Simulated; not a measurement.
**Cl₃H₂NSn (SMILES [NH2][Sn]([Cl])([Cl])[Cl]): density, localisation and related maps**

The calculation's input:

```
crystal:
  periodic: [false, false, false]
  atoms:
    - {symbol: N, position_ang: [-0.485898, 0.871692, 0.936351]}
    - {symbol: Sn, position_ang: [0.372874, -0.328605, -0.405265]}
    - {symbol: Cl, position_ang: [2.079662, -1.460175, 0.630446]}
    - {symbol: Cl, position_ang: [-1.009780, -1.913285, -1.362865]}
    - {symbol: Cl, position_ang: [1.193161, 0.971588, -2.109158]}
    - {symbol: H, position_ang: [-1.231513, 1.428414, 0.535171]}
    - {symbol: H, position_ang: [-0.857206, 0.362269, 1.729720]}
basis:
  gaussian: {orbitals: def2-TZVPP}
hamiltonian: {xc: pbe0, dispersion: d4}
output: {orbitals: {seedname: orbitals}}
```

Command:

```sh
dft run in.yaml --threads 2 --pin off --events-out ev --progress --plain --max-ram 32768MiB --backend cpu
```

Geometry: PBE0-D4/def2-TZVP; core potentials replace the inner electrons of Sn.

Method: RKS PBE0-D4/def2-TZVPP.

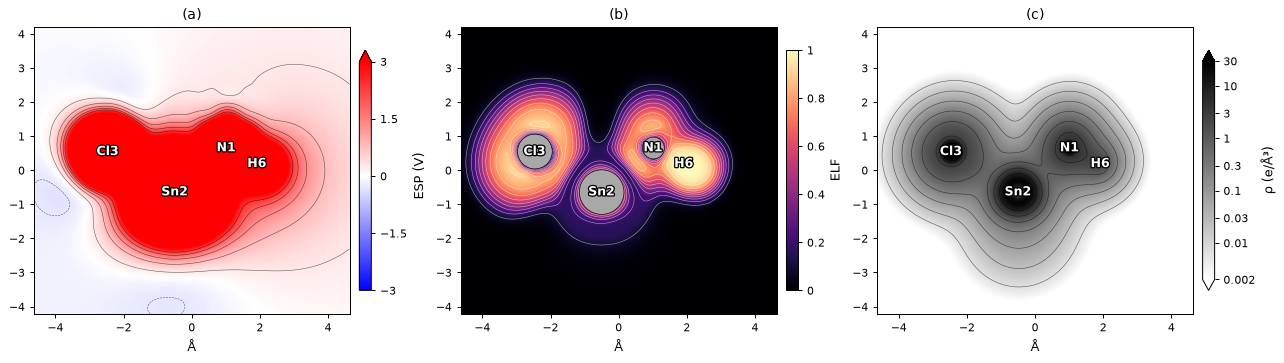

Figure 1. (a) electrostatic potential; (b) electron localisation function; (c) electron density on the plane of atoms Sn2, N1 and H6. Grey discs cover the atomic cores in the ELF map.

> What do the fields say about this system?

The plane passes through N, Sn, Cl and H nuclei. Sn–N (1.99 Å): ρ is about 0.87 e/Å³ halfway; the ELF peaks at about 0.85 in the valence shell of N, 0.6 Å from its nucleus, and drops to about 0.20 between the two atoms. Sn–Cl (2.29 Å): the density is about 0.66 e/Å³ at the midpoint; the ELF peaks at about 0.80 in the valence shell of Cl, 0.8 Å from its nucleus, and drops to about 0.15 between the two atoms. N–H (1.01 Å): ρ at the midpoint is about 2.9 e/Å³; the ELF climbs to about 1 towards the hydrogen, as it does in any bond to H; a covalent bond by its length. The ELF also peaks beside Cl3, away from the bonds: lone-pair regions. In this plane, outside the dense part of the molecule, the potential is most negative (−0.3 V) near Cl3.

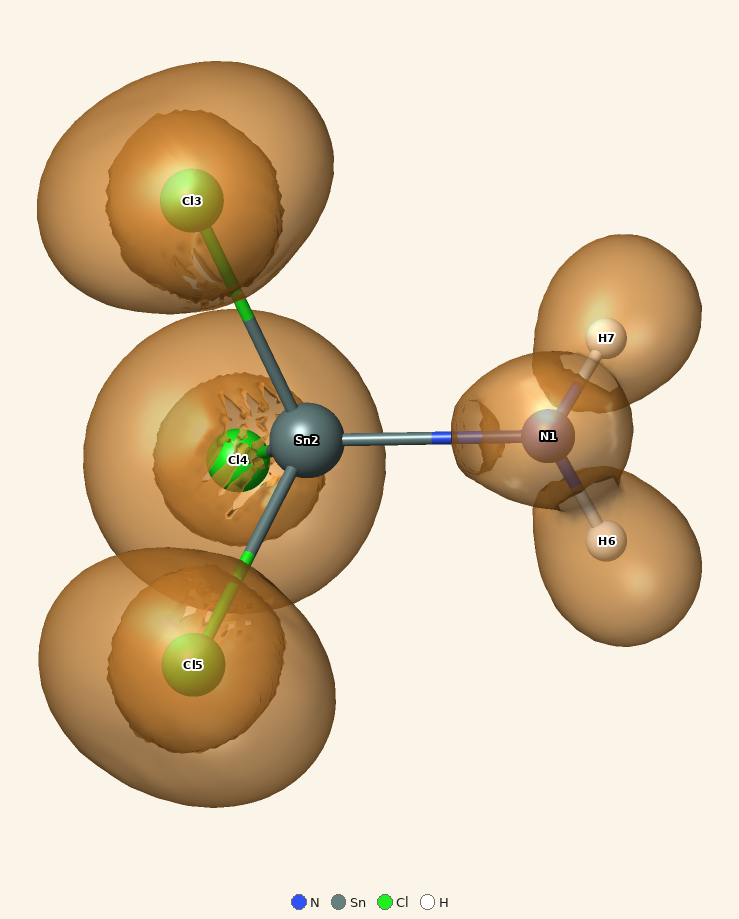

Figure 2. Isosurface of the electron localisation function at 0.8 (orange), seen across its widest extent. Core shells and regions of very low density are left out.

> What do the ELF domains correspond to?

At this value the surface marks out three regions wrapped around Cl (the valence shell of each) and one joined region spread over several atoms (H, N), in which their bonds and any lone pairs are merged.

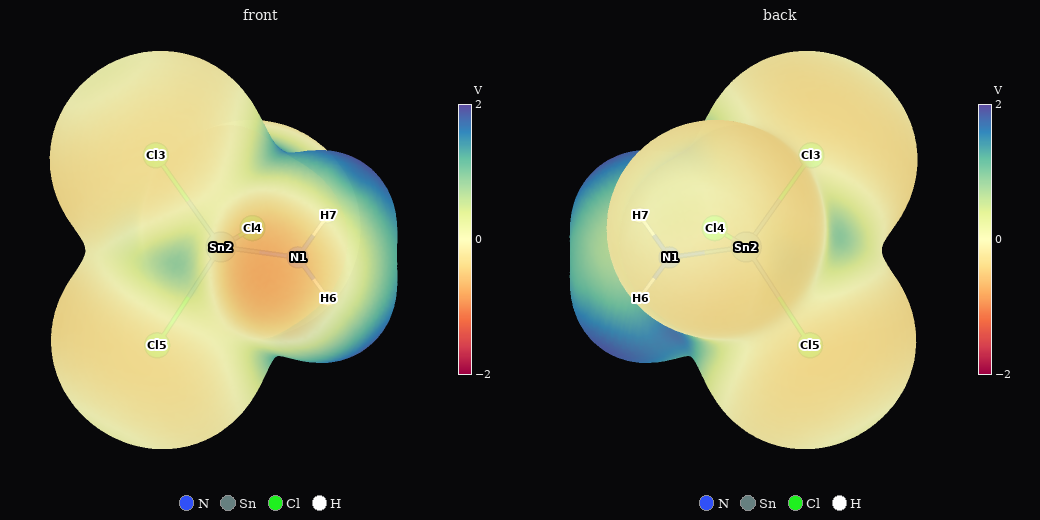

Figure 3. The molecular electrostatic potential painted on the density surface at 0.001 e/bohr³, seen from the front and from behind; red is negative and blue positive.

> Which sites attract a positive test charge, and which a negative one?

A positive charge is drawn to the negative regions and a negative charge to the positive ones. The most negative region (about −0.8 V) lies over N1, the most positive (about +1.9 V) over H6 and H7.

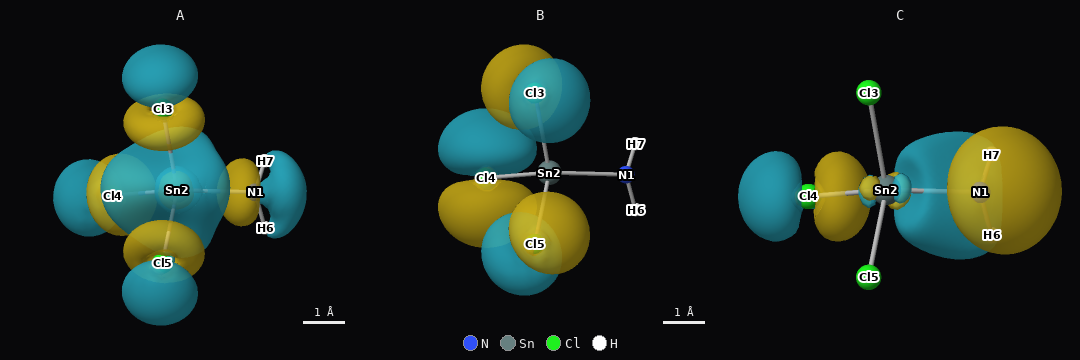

Figure 4. Three frontier orbitals at ±0.08 Å⁻³ᐟ² (yellow and cyan are the two phases), in no order.

> Which picture is the HOMO−1, the HOMO and the LUMO?

B is the HOMO−1 (−9.37 eV). By Hirshfeld shares it lies mainly on Cl4 (about 45 %), Cl3 (about 25 %) and Cl5 (about 25 %); largely a combination of lone pairs on Cl4, Cl3 and Cl5. C is the HOMO (−8.60 eV). It lies mainly on N1 (about 65 %), Cl4 (about 15 %) and Sn2 (about 10 %); largely a lone pair of N1. A is the LUMO (−2.39 eV). By Hirshfeld shares it lies mainly on Sn2 (about 35 %), Cl4 (about 15 %), Cl3 (about 15 %), Cl5 (about 15 %) and N1 (about 10 %).

> What is the HOMO–LUMO gap?

6.21 eV between the orbital energies.

The PBE0-D4/def2-TZVPP single point behind this (7 atoms in its input) needed 10 s (wall time) on 2 threads (processor not recorded). The program was a development build.
